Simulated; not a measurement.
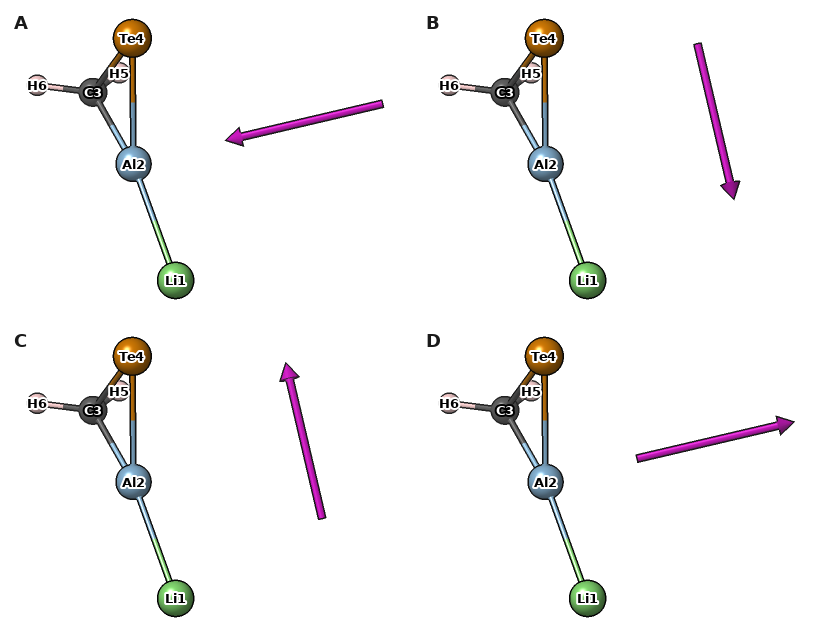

The same molecule four times, each with an arrow. Computed geometry: PBE0-D4/def2-TZVP optimisation. No frequency run is at hand to confirm it as a minimum. Properties computed with RKS PBE0-D4/def2-TZVP, core potentials on Te.

> Which arrow points along the dipole moment, from the negative to the positive end?

B. The dipole moment is 9.66 D; it points from the side of Te4 to the side of Li1 (the outermost atoms at the two ends).

The PBE0-D4/def2-TZVP run behind this (6 atoms in its input) took 53 s on 2 threads of Arm Neoverse N1. The host was shared with other jobs. The program was a development build.
